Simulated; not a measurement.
# Si12H6C20 slab: relaxing the atoms and phonons

Aim: for Si12H6C20 slab, 2 runs in a chain (relaxing the atoms and phonons).

Computed with an electronic-structure code (DFT r2SCAN+rVV10, scalar-relativistic, plane waves, PAW, unless a step's input says otherwise).

### 1 The structure to begin with

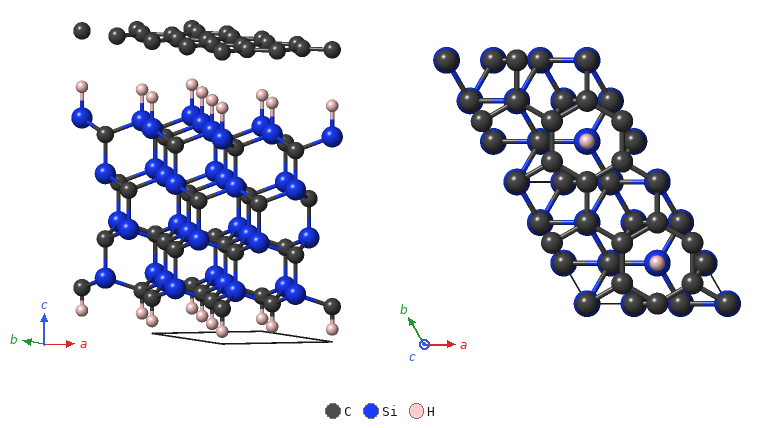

The starting structure, seen from the side (left, normal up) and from above (right) (carbon dark grey, silicon blue, hydrogen pink). 1×2×1 cells are drawn. Atoms on the faces are drawn again on the opposite ones.

Coordinates:

```
C Si H
1.0
     4.62000    2.66736    0.00000
    -4.62000    2.66736    0.00000
     0.00000    0.00000   27.49000
C Si H
20 12 6
Direct
  0.00000 0.00000 0.29465
  0.33333 0.33333 0.38632
  0.33333 0.00000 0.47799
  0.33333 0.33333 0.56966
  0.33333 0.66667 0.29465
  0.66667 0.00000 0.38632
  0.66667 0.66667 0.47799
  0.66667 0.00000 0.56966
  0.66667 0.33333 0.29465
  0.00000 0.66667 0.38632
  0.00000 0.33333 0.47799
  0.00000 0.66667 0.56966
  0.00000 0.00000 0.74536
  0.33333 0.16667 0.74536
  0.00000 0.50000 0.74536
  0.33333 0.66667 0.74536
  0.50000 0.00000 0.74536
  0.83333 0.16667 0.74536
  0.50000 0.50000 0.74536
  0.83333 0.66667 0.74536
  0.33333 0.33333 0.31757
  0.33333 0.00000 0.40924
  0.33333 0.33333 0.50091
  0.00000 0.00000 0.59258
  0.66667 0.00000 0.31757
  0.66667 0.66667 0.40924
  0.66667 0.00000 0.50091
  0.33333 0.66667 0.59258
  0.00000 0.66667 0.31757
  0.00000 0.33333 0.40924
  0.00000 0.66667 0.50091
  0.66667 0.33333 0.59258
  0.00000 0.00000 0.64714
  0.00000 0.00000 0.25464
  0.33333 0.66667 0.64714
  0.33333 0.66667 0.25464
  0.66667 0.33333 0.64714
  0.66667 0.33333 0.25464
```

### 2 Relaxing the atoms: Si12H6C20 slab, no spin

input.yaml

```yaml
crystal:
  lattice:
    - [4.62, 2.6673582437, 0.0]
    - [-4.62, 2.6673582437, 0.0]
    - [0.0, 0.0, 27.49]
  atoms:
    - { symbol: C, position: [0.0, 0.0, 0.2946526009] }
    - { symbol: Si, position: [0.3333333333, 0.3333333333, 0.3175700255] }
    - { symbol: C, position: [0.3333333333, 0.3333333333, 0.386322299] }
    - { symbol: Si, position: [0.3333333333, 0.0, 0.4092397235] }
    - { symbol: C, position: [0.3333333333, 0.0, 0.4779919971] }
    - { symbol: Si, position: [0.3333333333, 0.3333333333, 0.5009094216] }
    - { symbol: C, position: [0.3333333333, 0.3333333333, 0.5696616952] }
    - { symbol: Si, position: [0.0, 0.0, 0.5925791197] }
    - { symbol: H, position: [0.0, 0.0, 0.6471444162] }
    - { symbol: H, position: [0.0, 0.0, 0.2546380502] }
    - { symbol: C, position: [0.3333333333, 0.6666666667, 0.2946526009] }
    - { symbol: Si, position: [0.6666666667, 0.0, 0.3175700255] }
    - { symbol: C, position: [0.6666666667, 0.0, 0.386322299] }
    - { symbol: Si, position: [0.6666666667, 0.6666666667, 0.4092397235] }
    - { symbol: C, position: [0.6666666667, 0.6666666667, 0.4779919971] }
    - { symbol: Si, position: [0.6666666667, 0.0, 0.5009094216] }
    - { symbol: C, position: [0.6666666667, 0.0, 0.5696616952] }
    - { symbol: Si, position: [0.3333333333, 0.6666666667, 0.5925791197] }
    - { symbol: H, position: [0.3333333333, 0.6666666667, 0.6471444162] }
    - { symbol: H, position: [0.3333333333, 0.6666666667, 0.2546380502] }
    - { symbol: C, position: [0.6666666667, 0.3333333333, 0.2946526009] }
    - { symbol: Si, position: [0.0, 0.6666666667, 0.3175700255] }
    - { symbol: C, position: [0.0, 0.6666666667, 0.386322299] }
    - { symbol: Si, position: [0.0, 0.3333333333, 0.4092397235] }
    - { symbol: C, position: [0.0, 0.3333333333, 0.4779919971] }
    - { symbol: Si, position: [0.0, 0.6666666667, 0.5009094216] }
    - { symbol: C, position: [0.0, 0.6666666667, 0.5696616952] }
    - { symbol: Si, position: [0.6666666667, 0.3333333333, 0.5925791197] }
    - { symbol: H, position: [0.6666666667, 0.3333333333, 0.6471444162] }
    - { symbol: H, position: [0.6666666667, 0.3333333333, 0.2546380502] }
    - { symbol: C, position: [0.0, 0.0, 0.7453619498] }
    - { symbol: C, position: [0.3333333333, 0.1666666667, 0.7453619498] }
    - { symbol: C, position: [0.0, 0.5, 0.7453619498] }
    - { symbol: C, position: [0.3333333333, 0.6666666667, 0.7453619498] }
    - { symbol: C, position: [0.5, 0.0, 0.7453619498] }
    - { symbol: C, position: [0.8333333333, 0.1666666667, 0.7453619498] }
    - { symbol: C, position: [0.5, 0.5, 0.7453619498] }
    - { symbol: C, position: [0.8333333333, 0.6666666667, 0.7453619498] }
scf:
  occupations: { method: gaussian, width: 0.02 }
output:
  forces: true
  write_density: true
  write_potential: true
  elf: true
  volumetric_format: npy
hamiltonian:
  xc: r2scan
  dispersion: rvv10
kpoints:
  mp_grid: { grid: [5, 5, 1] }
efield:
  axis: 3
  dipole_correction: true
relax:
  f_tol: 0.008
  max_steps: 80
  constraints: [{ sites: [0, 1, 9, 10, 11, 19, 20, 21, 29] }]
```

Command:

```
$ dft run input.yaml --threads 8 --pin off --max-ram 14336MiB --backend cpu --events-out ev --progress --plain --runs-dir out
```

Output:

```text
Warning: RAYON_NUM_THREADS=8 ignored (pool sized by the plan → 8); use --threads N
Engine: dft, aarch64-unknown-linux-gnu
Pseudopotentials: kind: paw
Pseudopotential: C, paw, valence charge 4, recommended cutoff 500 eV (meta_gga), C.paw
Pseudopotential: Si, paw, valence charge 4, recommended cutoff 500 eV (meta_gga), Si.paw
Pseudopotential: H, paw, valence charge 1, recommended cutoff 500 eV (meta_gga), H.paw
Functional definition: r2SCAN+rVV10
  parameter k0 = 0.174
  parameter k1 = 0.065
  parameter a1 = 4.9479
  exchange = r2scan_x(k0 = k0, k1 = k1, a1 = a1)
  correlation = r2scan_c + rvv10(11.95, 0.0093)
Crystal: 38 atoms, lattice volume = 677.529 Å³
Basis set: ecut = 500 eV, 17165 PW (Γ), exchange–correlation on 180×180×900 points (64 copies of the dense FFT grid, shifted against one another)
Bands: 105, of which v1, the nominal top of the filled ones, is band 67 counted from 1 (66 counted from 0)
Symmetry: 6 space group operations
Space group: P31m (ITA 157), of the structure as read, at distance tolerance 8.8e-5 Å
k-points: 5 of 25 (time reversal used)
Non-local potential: C, projectors of the file, l = 0: 2, l = 1: 2, l = 2: 1
Non-local potential: Si, projectors of the file, l = 0: 2, l = 1: 2, l = 2: 2
Non-local potential: H, projectors of the file, l = 0: 2, l = 1: 1
PAW form: soft (Blöchl's): semilocal exchange-correlation on the pseudo side does not see the compensation charge
rVV10 density: all electrons in the spheres
PAW frozen core: C, regenerated for the run's functional (the file was generated under x = pbe(κ = 0.804, μ = 0.2195149727645171), c = pbe(β = 0.06672455060314922))
PAW frozen core: Si, regenerated for the run's functional (the file was generated under x = pbe(κ = 0.804, μ = 0.2195149727645171), c = pbe(β = 0.06672455060314922))
PAW one-centre angular grid: C, 302 points (default); XC on 239 of its mesh's 2573 points in the sphere
PAW one-centre angular grid: Si, 302 points (default); XC on 160 Gauss nodes
PAW one-centre angular grid: H, 302 points (default); XC on 160 Gauss nodes
Initial density: superposition of atomic densities (neutral atoms: chi_scale 0, normalization atom), corrected by the library's trained network
Initial wavefunctions: pseudopotential atomic-orbital guess
Functional: x = r2scan, c = r2scan + rvv10(b = 11.95, C = 0.0093); τ floored in thin density (d = 2e-4 eV/Å³)
SCF iter   1: F=—  HF=-12791.935393 eV  |F-HF|=—  |Δ(HF+E_count)|=         —  Δρ=5.77e-3  dr2=6.03e-1  dr2_τ=3.13e0  ethr=1.77e-3  p=-0.259 e·Å  D=-6.92e-2 V/Å  ΔV_dip=1.90 eV  dr2_dipole=4.34e-2  V_vac-E_F(+/−)=4.76/2.85 eV  ⟨swp⟩=8.2  Hψ=2995  notcnv=0  defer=77
efield: sawtooth ramp at fractional position 0.9500 (placed from the atoms, in the widest stretch of the axis that holds none; the zero of the levels goes with the place), width 0.1000; the density the first Hamiltonian is built on has a dipole p = -0.259 e·Å; the dipole correction subtracts the counter field D = -6.92e-2 V/Å, which shifts the + side's vacuum level by +1.90 eV against the − side's; the planar-averaged density in the ramp window peaks in size at 1.2e-4 e/Å³
preconditioner: auto → Resta (q_TF=auto, 2.083 Å⁻¹)  ε∞=2.7  [insulator: Δε(μ)=1.729 eV  Ē_g=12.839 eV  σ=0.020 eV  W_gap=1.00  n_scr=96 (ndim 8)  ℏωp=16.5 eV  f_vac=0.417  D(μ)=0.00/eV (n_scr^D=0)  ε∞_Penn≈2.7  vacuum switching on, ρ_ref=1.2e-2 e/Å³]
SCF iter   2: F=—  HF=-12792.300563 eV  |F-HF|=—  |Δ(HF+E_count)|=   3.65e-1  Δρ=3.49e-3  dr2=5.61e-2  dr2_τ=2.98e-3  ethr=4.50e-4  p=-0.171 e·Å  D=-4.58e-2 V/Å  ΔV_dip=1.26 eV  dr2_dipole=1.71e-3  V_vac-E_F(+/−)=4.88/3.62 eV  ⟨swp⟩=3.0  Hψ=938  notcnv=0  defer=155
SCF iter   3: F=—  HF=-12792.299984 eV  |F-HF|=—  |Δ(HF+E_count)|=   5.79e-4  Δρ=1.74e-3  dr2=1.24e-2  dr2_τ=4.16e-4  ethr=4.19e-5  p=-0.207 e·Å  D=-5.53e-2 V/Å  ΔV_dip=1.52 eV  dr2_dipole=9.91e-5  V_vac-E_F(+/−)=4.93/3.40 eV  ⟨swp⟩=3.8  Hψ=742  notcnv=0  defer=155
[... 70 lines left out ...]
  atom  22  Si     0.00000000    -0.00015521    -0.81001709
  atom  23  C     -0.00000000    -0.00002590     0.00255827
  atom  24  Si     0.00000709     0.00000409    -0.00097522
  atom  25  C     -0.00000058    -0.00000033     0.00029506
  atom  26  Si     0.00000000    -0.00022334    -0.00074864
  atom  27  C      0.00000000    -0.00008434     0.00095340
  atom  28  Si    -0.00000000    -0.00000000    -0.00128350
  atom  29  H     -0.00000000     0.00000000    -0.00133688
  atom  30  H      0.00000000    -0.00000000     0.06666737
  atom  31  C      0.00000000    -0.00000000    -0.00132860
  atom  32  C      0.00053927     0.00071045     0.00005649
  atom  33  C     -0.00034563    -0.00082225     0.00005649
  atom  34  C     -0.00000000     0.00000000    -0.00132860
  atom  35  C     -0.00053927     0.00071045     0.00005649
  atom  36  C     -0.00088490     0.00011180     0.00005649
  atom  37  C      0.00088490     0.00011180     0.00005649
  atom  38  C      0.00034563    -0.00082225     0.00005649
  max |Σ_I F_I| component: 4.76e-5 eV/Å
--- Band table (eV; the first three rows and the last of 5) ---
[... 4 lines left out ...]
--- Relaxed structure (6 steps of the walk, 6 accepted, 0 SCFs on fresh bases) ---
  F+E_penalty+E_count = -12792.31906661 eV   max|allowed force component| = 2.533e-3 eV/Å
  atoms:
    - { symbol: C, position: [-1.7286367269333318e-17, -3.514937391928807e-17, 0.29465260089999995] }
    - { symbol: Si, position: [0.33333333331666665, 0.3333333333333333, 0.31757002549999996] }
    - { symbol: C, position: [0.333336203118851, 0.3333333333333333, 0.3860183412363332] }
    - { symbol: Si, position: [0.3333271946088135, -6.138724519821892e-6, 0.40904405924239007] }
    - { symbol: C, position: [0.33331754019706406, -1.5793136269259822e-5, 0.477808610246627] }
    - { symbol: Si, position: [0.3333642328888558, 0.3333333333333333, 0.5006044759253097] }
    - { symbol: C, position: [0.33339418110823554, 0.3333333333333333, 0.5691821918404297] }
    - { symbol: Si, position: [-1.7286367269333318e-17, -3.514937391928807e-17, 0.5916022482632216] }
    - { symbol: H, position: [-1.7286367269333318e-17, -3.514937391928807e-17, 0.6458600247050577] }
    - { symbol: H, position: [-1.7286367269333318e-17, -3.514937391928807e-17, 0.25463805019999997] }
    - { symbol: C, position: [0.33333333333333337, 0.6666666666666666, 0.29465260089999995] }
    - { symbol: Si, position: [0.6666666666666666, -1.666666804567285e-11, 0.31757002549999996] }
    - { symbol: C, position: [0.6666666666666666, 2.869785517667367e-6, 0.3860183412363332] }
    - { symbol: Si, position: [0.6666666666666666, 0.6666728053911865, 0.40904405924239007] }
    - { symbol: C, position: [0.6666666666666666, 0.6666824598029358, 0.477808610246627] }
    - { symbol: Si, position: [0.6666666666666665, 3.089955552260104e-5, 0.5006044759253097] }
    - { symbol: C, position: [0.6666666666666666, 6.084777490222848e-5, 0.5691821918404297] }
    - { symbol: Si, position: [0.33333333333333337, 0.6666666666666666, 0.5916022482632216] }
    - { symbol: H, position: [0.33333333333333337, 0.6666666666666666, 0.6458600247050577] }
    - { symbol: H, position: [0.33333333333333337, 0.6666666666666666, 0.25463805019999997] }
    - { symbol: C, position: [0.6666666666666666, 0.33333333333333337, 0.29465260089999995] }
    - { symbol: Si, position: [1.666666804567285e-11, 0.6666666666833333, 0.31757002549999996] }
    - { symbol: C, position: [-2.8697855175563447e-6, 0.6666637968811491, 0.3860183412363332] }
    - { symbol: Si, position: [6.138724519849648e-6, 0.33333333333333326, 0.40904405924239007] }
    - { symbol: C, position: [1.5793136269232066e-5, 0.33333333333333326, 0.477808610246627] }
    - { symbol: Si, position: [-3.089955552254553e-5, 0.666635767111144, 0.5006044759253097] }
    - { symbol: C, position: [-6.084777490217297e-5, 0.6666058188917645, 0.5691821918404297] }
    - { symbol: Si, position: [0.6666666666666666, 0.33333333333333337, 0.5916792096910534] }
    - { symbol: H, position: [0.6666666666666666, 0.33333333333333337, 0.6459883722591563] }
    - { symbol: H, position: [0.6666666666666666, 0.33333333333333337, 0.25463805019999997] }
    - { symbol: C, position: [-1.7286367269333306e-17, -3.514937391928806e-17, 0.7483641213167205] }
    - { symbol: C, position: [0.333320902922212, 0.16665222167765248, 0.7482993743317574] }
    - { symbol: C, position: [1.243041112131138e-5, 0.4999979854221068, 0.7482993743317574] }
    - { symbol: C, position: [0.33333333333333337, 0.6666666666666666, 0.7483641213167205] }
    - { symbol: C, position: [0.49998555501098585, -1.2430411121366891e-5, 0.7482993743317574] }
    - { symbol: C, position: [0.8333477783223475, 0.1666686812445597, 0.7482993743317574] }
    - { symbol: C, position: [0.500002014577893, 0.5000144449890143, 0.7482993743317574] }
    - { symbol: C, position: [0.8333313187554403, 0.6666790970777878, 0.7482993743317574] }
```

It took 3.6 min on 8 threads of Arm Neoverse N1, shared host; peak memory 3.9 GiB.

The steps of the relaxation:

| step | energy from step 1 (eV/cell) | largest force component (eV/Å) |
| --- | --- | --- |
| 1 | 0.0000 | 0.1861 |
| 2 | -0.0128 | 0.1392 |
| 3 | -0.0144 | 0.1422 |
| 4 | -0.0164 | 0.0029 |
| 5 | -0.0164 | 0.0031 |
| 6 | -0.0165 | 0.0025 |

Step 1 is the start.

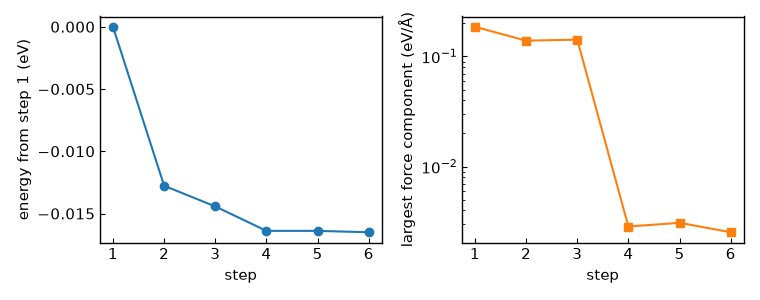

Energy and largest force along the relaxation.

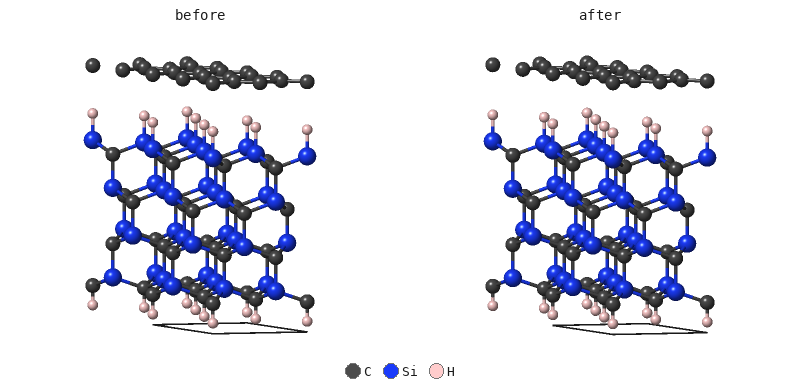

The structure before (left) and after (right) the relaxation, drawn at the same scale.

The cell repeats along c, and a dipole correction in the vacuum removes the field between the copies.

Atoms 1, 2, 10, 11, 12, 20, 21, 22, 30, counted from 1, stay fixed.

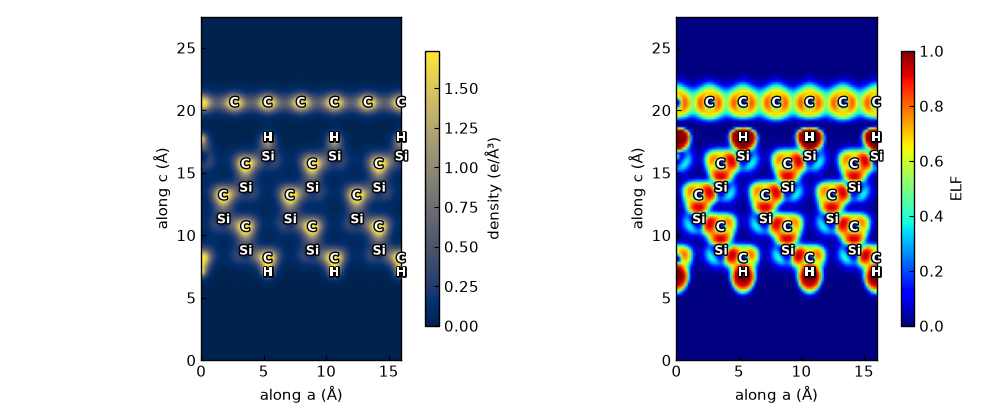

Density (left) and ELF (right) in a lattice plane of the grid's cell (edges 5.33 and 27.49 Å, at 0.000 of the third edge), which holds C and Si and H. Only atoms in the plane are labelled; the density scale stops at 1.74 e/Å³. Both are smooth fields of the valence electrons: close to the nuclei they are not physical.

The highest ELF values outside the cores: 1.00 at H; 0.94 on the C–Si line, 0.8 Å from C.

(Part 1 of 2 ends here.)
